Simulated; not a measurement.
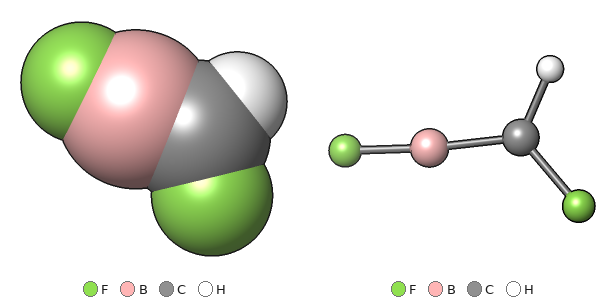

The same structure drawn twice, from different directions.

Computed geometry: PBE-D4/def2-SVP optimisation. No frequency run is at hand to confirm it as a minimum.

What does the picture show?

The molecule is CHBF₂. This geometry has Cs symmetry. All atoms lie on one plane. Coordination: 1 B linear; 1 C trigonal planar.

Timing: the calculation behind this (5 atoms in its input) took 13 s of wall time on 2 threads of Intel Xeon Platinum 8488C. The host was shared, and the program was a development build.
